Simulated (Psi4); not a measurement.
# Li4H4 ((LiH)4 cube) at CC2/2ZaPa-NR

What is the energy difference between two shapes of Li4H4 ((LiH)4 cube) at CC2/2ZaPa-NR? 

The results are computed with Psi4 1.11.

2 further runs of the same task are left out: 1 that didn't finish, 1 set aside as unsound or not needed.

### Step 1. The system as given

The species is Li4H4 (8 atoms), meant as a singlet with charge 0. The shape comes from GFN1-xTB, which is rough for such elements, and wasn't checked as a minimum.

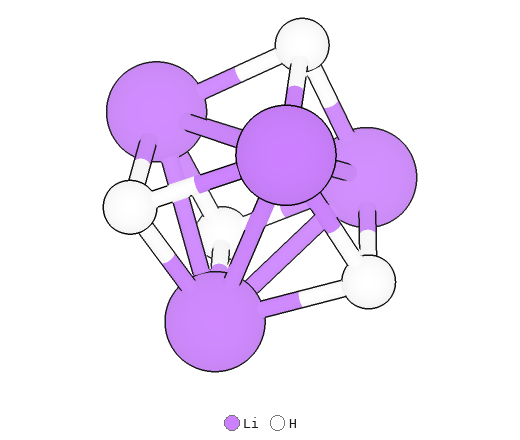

Viewed from a chosen angle; lithium purple, hydrogen white.

### Step 2. The energy at CC2/2ZaPa-NR

run.py reads:

```python
import psi4

psi4.set_memory(1600000000)
psi4.set_num_threads(1)
psi4.core.set_output_file('output.dat', False)

m = psi4.geometry("""
0 1
Li     1.293290     0.325620     0.645200
H      0.541010     1.489960    -0.553290
Li    -0.996260     1.046320     0.327570
H     -0.198880     0.067650     1.662670
Li    -0.485230    -1.311870     0.491600
H      1.125480    -1.185740    -0.374880
Li     0.180880    -0.063960    -1.470610
H     -1.460300    -0.367970    -0.728270
units angstrom
symmetry c1
no_reorient
no_com
""")

psi4.set_options({
    'basis': '2ZaPa-NR',
    'freeze_core': True,
    'scf_type': 'pk',
})

result, w = psi4.energy('cc2', return_wfn=True)
print(f'total energy {result:.8f} hartree = {result * 27.211386:.5f} eV')
```

On the command line:

```
$ python run.py
```

output.dat:

```text
=> Loading Basis Set <=

    Name: 2ZAPA-NR
    Role: ORBITAL
    Keyword: BASIS

         ---------------------------------------------------------
                                   SCF
                              RHF Reference
                        1 Threads,   1525 MiB Core
         ---------------------------------------------------------

  ==> Geometry <==

    Molecular point group: c1
    Full point group: C1

    Geometry (in Angstrom), charge = 0, multiplicity = 1:

       Center              X                  Y                   Z               Mass
    ------------   -----------------  -----------------  -----------------  -----------------
         LI           1.293290000000     0.325620000000     0.645200000000     7.016003436600
         H            0.541010000000     1.489960000000    -0.553290000000     1.007825032230
         LI          -0.996260000000     1.046320000000     0.327570000000     7.016003436600
         H           -0.198880000000     0.067650000000     1.662670000000     1.007825032230
         LI          -0.485230000000    -1.311870000000     0.491600000000     7.016003436600
         H            1.125480000000    -1.185740000000    -0.374880000000     1.007825032230
         LI           0.180880000000    -0.063960000000    -1.470610000000     7.016003436600
         H           -1.460300000000    -0.367970000000    -0.728270000000     1.007825032230

  Running in c1 symmetry.

  Rotational constants: A =      0.34687  B =      0.34639  C =      0.34623 [cm^-1]
  Rotational constants: A =  10398.88437  B =  10384.60569  C =  10379.61803 [MHz]
  Nuclear repulsion =   25.384956694826897

  Charge       = 0
  Multiplicity = 1
  Electrons    = 16
  Nalpha       = 8
  Nbeta        = 8

  ==> Algorithm <==

  SCF Algorithm Type is PK.
  DIIS enabled.
  MOM disabled.
  Fractional occupation disabled.
  Guess Type is SAD.
  Energy threshold   = 1.00e-08
  Density threshold  = 1.00e-08
  Integral threshold = 1.00e-12

  ==> Primary Basis <==

  Basis Set: 2ZAPA-NR
    Blend: 2ZAPA-NR
    Number of shells: 48
    Number of basis functions: 96
    Number of Cartesian functions: 100
    Spherical Harmonics?: true
    Max angular momentum: 2

  ==> Integral Setup <==

  Using in-core PK algorithm.
   Calculation information:
      Number of atoms:                   8
      Number of AO shells:              48
      Number of primitives:             96
      Number of atomic orbitals:       100
      Number of basis functions:        96

      Integral cutoff                 1.00e-12
      Number of threads:                 1

  Performing in-core PK
  Using 21682992 doubles for integral storage.
  We computed 692076 shell quartets total.
  Whereas there are 692076 unique shell quartets.

  ==> DiskJK: Disk-Based J/K Matrices <==

    J tasked:                  Yes
    K tasked:                  Yes
    wK tasked:                  No
    Memory [MiB]:             1144
    Schwarz Cutoff:          1E-12

  Minimum eigenvalue in the overlap matrix is 1.8171127474E-04.
  Reciprocal condition number of the overlap matrix is 1.2866223872E-05.
    Using symmetric orthogonalization.

  ==> Pre-Iterations <==

  SCF Guess: Superposition of Atomic Densities via on-the-fly atomic UHF (no occupation information).

   -------------------------
    Irrep   Nso     Nmo
   -------------------------
     A         96      96
   -------------------------
    Total      96      96
   -------------------------

  ==> Iterations <==

                        Total Energy        Delta E     RMS |[F,P]|

   @RHF iter SAD:   -31.09998990632653   -3.11000e+01   0.00000e+00
   @RHF iter   1:   -32.07157631825909   -9.71586e-01   2.85580e-03 DIIS/ADIIS
   @RHF iter   2:   -32.14382745588373   -7.22511e-02   2.42368e-04 DIIS/ADIIS
   @RHF iter   3:   -32.14429638379443   -4.68928e-04   4.78947e-05 DIIS
   @RHF iter   4:   -32.14432574691840   -2.93631e-05   4.99576e-06 DIIS
   @RHF iter   5:   -32.14432635568670   -6.08768e-07   7.92266e-07 DIIS
   @RHF iter   6:   -32.14432637038465   -1.46979e-08   8.73425e-08 DIIS
   @RHF iter   7:   -32.14432637052947   -1.44823e-10   1.15839e-08 DIIS
   @RHF iter   8:   -32.14432637053268   -3.21165e-12   1.02190e-09 DIIS
  Energy and wave function converged.

  ==> Post-Iterations <==

    Orbital Energies [Eh]
    ---------------------

    Doubly Occupied:

       1A     -2.394980     2A     -2.392744     3A     -2.392390
       4A     -2.392022     5A     -0.440897     6A     -0.349210
       7A     -0.348353     8A     -0.347928

    Virtual:

       9A      0.007859    10A      0.011905    11A      0.011928
      12A      0.011935    13A      0.025581    14A      0.025598
      15A      0.025992    16A      0.026016    17A      0.026026
      18A      0.034144    19A      0.034147    20A      0.034151
      21A      0.034366    22A      0.038210    23A      0.038291
      24A      0.038298    25A      0.074990    26A      0.081604
      27A      0.081695    28A      0.081807    29A      0.086639
      30A      0.086707    31A      0.105273    32A      0.105391
      33A      0.105453    34A      0.119953    35A      0.119968
      36A      0.119988    37A      0.138827    38A      0.155618
      39A      0.155755    40A      0.155806    41A      0.217069
      42A      0.217262    43A      0.217419    44A      0.218874
      45A      0.218959    46A      0.232185    47A      0.326376
      48A      0.326500    49A      0.326591    50A      0.330960
      51A      0.331374    52A      0.331710    53A      0.370772
      54A      0.405589    55A      0.406032    56A      0.406209
      57A      0.500164    58A      0.511816    59A      0.511890
      60A      0.518832    61A      0.518951    62A      0.519009
      63A      0.557487    64A      0.557598    65A      0.557689
      66A      0.588494    67A      0.588713    68A      0.659404
      69A      0.659912    70A      0.661242    71A      0.841737
      72A      0.842079    73A      0.843064    74A      0.913515
      75A      0.913723    76A      0.914054    77A      1.125014
      78A      1.222115    79A      1.222432    80A      1.223137
      81A      1.922647    82A      1.923547    83A      1.924095
      84A      2.099078    85A      2.101802    86A      2.102104
      87A      2.104814    88A      2.161436    89A      2.161764
      90A      2.190991    91A      2.193870    92A      2.194372
      93A      2.310350    94A      2.315634    95A      2.317431
      96A      2.328507

    Final Occupation by Irrep:
              A
    DOCC [     8 ]
    NA   [     8 ]
    NB   [     8 ]

  @RHF Final Energy:   -32.14432637053268

   => Energetics <=

    Nuclear Repulsion Energy =             25.3849566948268972
    One-Electron Energy =                 -92.9415181569473248
    Two-Electron Energy =                  35.4122350915877462
    Total Energy =                        -32.1443263705326814

Computation Completed

Properties will be evaluated at   0.000000,   0.000000,   0.000000 [a0]

Properties computed using the SCF density matrix

 Multipole Moments:

 ------------------------------------------------------------------------------------
     Multipole            Electronic (a.u.)      Nuclear  (a.u.)        Total (a.u.)
 ------------------------------------------------------------------------------------

 L = 1.  Multiply by 2.5417464519 to convert [e a0] to [Debye]
 Dipole X            :          0.0107005           -0.0276845           -0.0169840
 Dipole Y            :          0.0053105           -0.0146832           -0.0093727
 Dipole Z            :          0.0095376           -0.0236027           -0.0140651
 Magnitude           :                                                    0.0239610

 ------------------------------------------------------------------------------------

	total time  =          2 seconds =       0.03 minutes
 MINTS: Wrapper to libmints.

   Calculation information:
      Number of threads:                 1
      Number of atoms:                   8
      Number of AO shells:              48
      Number of SO shells:              48
      Number of primitives:             96
      Number of atomic orbitals:       100
      Number of basis functions:        96

      Number of irreps:                  1
      Integral cutoff                 1.00e-12
      Number of functions per irrep: [  96 ]

 OEINTS: Overlap, kinetic, potential, dipole, and quadrupole integrals
         stored in file 35.

      Computing two-electron integrals...done
      Computed 10790173 non-zero two-electron integrals.
        Stored in file 33.

	Wfn Parameters:
	--------------------
	Wavefunction         = CC2
	Number of irreps     = 1
	Number of MOs        = 96
	Number of active MOs = 92
	AO-Basis             = NONE
	Semicanonical        = false
	Reference            = RHF
	Print Level          = 1

	IRREP	# MOs	# FZDC	# DOCC	# SOCC	# VIRT	# FZVR
	-----	-----	------	------	------	------	------
	 A	   96	    4	    4	    0	    88	    0
	Transforming integrals...
	IWL integrals will be deleted.
	(OO|OO)...
	Presorting SO-basis two-electron integrals.
	Sorting File: SO Ints (nn|nn) nbuckets = 1
	Constructing frozen core operators
	Starting first half-transformation.
	Sorting half-transformed integrals.
	First half integral transformation complete.
	Starting second half-transformation.
	Two-electron integral transformation complete.
	(OO|OV)...
	Starting second half-transformation.
	Two-electron integral transformation complete.
	(OO|VV)...
	Starting second half-transformation.
	Two-electron integral transformation complete.
	(OV|OO)...
	Starting first half-transformation.
	Sorting half-transformed integrals.
	First half integral transformation complete.
	Starting second half-transformation.
	Two-electron integral transformation complete.
	(OV|OV)...
	Starting second half-transformation.
	Two-electron integral transformation complete.
	(OV|VV)...
	Starting second half-transformation.
	Two-electron integral transformation complete.
	(VV|OO)...
	Starting first half-transformation.
	Sorting half-transformed integrals.
	First half integral transformation complete.
	Starting second half-transformation.
	Two-electron integral transformation complete.
	(VV|OV)...
	Starting second half-transformation.
	Two-electron integral transformation complete.
	(VV|VV)...
	Starting second half-transformation.
	Two-electron integral transformation complete.
	Frozen core energy     =    -47.70850702330933

	Size of irrep 0 of <ab|cd> integrals:     59.970 (MW) /    479.756 (MB)
	Total:                                    59.970 (MW) /    479.756 (MB)

	Size of irrep 0 of <ia|bc> integrals:      2.726 (MW) /     21.807 (MB)
	Total:                                     2.726 (MW) /     21.807 (MB)

	Size of irrep 0 of tijab amplitudes:       0.124 (MW) /      0.991 (MB)
	Total:                                     0.124 (MW) /      0.991 (MB)

	Nuclear Rep. energy          =     25.38495669482690
	SCF energy                   =    -32.14432637053268
	One-electron energy          =    -16.66877711956764
	Two-electron energy          =      6.84800107751717
	Reference energy             =    -32.14432637053290

	total time  =          4 seconds =       0.07 minutes
            **************************
            *                        *
            *        CCENERGY        *
            *                        *
            **************************

    Nuclear Rep. energy (wfn)     =   25.384956694826897
    SCF energy          (wfn)     =  -32.144326370532681
    Reference energy    (file100) =  -32.144326370532902

    Input parameters:
    -----------------
    Wave function   =     CC2
    Reference wfn   =     RHF
    Brueckner       =     No
    Memory (Mbytes) =     1600.0
    Maxiter         =     50
    R_Convergence   =     1.0e-07
    E_Convergence   =     1.0e-06
    Restart         =     Yes
    DIIS            =     Yes
    AO Basis        =     NONE
    ABCD            =     NEW
    Cache Level     =     2
    Cache Type      =     LOW
    Print Level     =     1
    Num. of threads =     1
    # Amps to Print =     10
    Print MP2 Amps? =     No
    Analyze T2 Amps =     No
    Print Pair Ener =     No
    Local CC        =     No
    SCS-MP2         =     False
    SCSN-MP2        =     False
    SCS-CCSD        =     False

MP2 correlation energy -0.1029048003810374
                Solving CC Amplitude Equations
                ------------------------------
  Iter             Energy              RMS        T1Diag      D1Diag    New D1Diag    D2Diag
  ----     ---------------------    ---------   ----------  ----------  ----------   --------
     0        -0.102904800381037    0.000e+00    0.000000    0.000000    0.000000    0.110563
     1        -0.102903615389926    1.072e-02    0.003790    0.005646    0.005646    0.110563
     2        -0.103176389304801    3.510e-03    0.004992    0.007445    0.007445    0.111025
     3        -0.103210976246157    1.173e-03    0.005507    0.008250    0.008250    0.111107
     4        -0.103204328400165    2.357e-04    0.005559    0.008344    0.008344    0.111117
     5        -0.103204346469122    4.698e-05    0.005569    0.008365    0.008365    0.111119
     6        -0.103204442896550    1.009e-05    0.005569    0.008367    0.008367    0.111119
     7        -0.103204439176187    1.715e-06    0.005569    0.008367    0.008367    0.111119
     8        -0.103204438359499    3.397e-07    0.005569    0.008367    0.008367    0.111119
     9        -0.103204438449975    6.482e-08    0.005569    0.008367    0.008367    0.111119

    Iterations converged.

    Largest TIA Amplitudes:
              0  44         0.0051154725
              2  70         0.0040511613
              3  69        -0.0039873745
              1  71        -0.0039783105
              2  42        -0.0038478430
              3  41         0.0038323139
              1  43         0.0037993423
              2  24         0.0030900025
              1  22         0.0030658767
              3  13         0.0029959491

    Largest TIjAb Amplitudes:
      0   0  44  44        -0.0212872191
      1   1  71  71        -0.0175320549
      2   2  70  70        -0.0158170382
      3   3  44  44        -0.0145983204
      1   1  44  44        -0.0145873505
      2   2  44  44        -0.0144835394
      3   3  69  69        -0.0128552900
      1   1  43  43        -0.0127246502
      2   2  42  42        -0.0126030941
      3   3  35  35        -0.0123009592

    SCF energy       (wfn)                    =  -32.144326370532681
    Reference energy (file100)                =  -32.144326370532902

    Opposite-spin MP2 correlation energy      =   -0.097538684429879
    Same-spin MP2 correlation energy          =   -0.005366115951158
    Singles MP2 correlation energy            =   -0.000000000000000
    MP2 correlation energy                    =   -0.102904800381037
      * MP2 total energy                      =  -32.247231170913942
    CC2 correlation energy                    =   -0.103204438449975
      * CC2 total energy                      =  -32.247530808982880
```

On the terminal:

```text
total energy -32.24753081 hartree = -877.50001 eV
```

It took 12 s on 1 thread of Intel Xeon 6975P-C (Granite Rapids), shared host; peak memory 1.1 GiB.

(Part 1 of 2 ends here.)
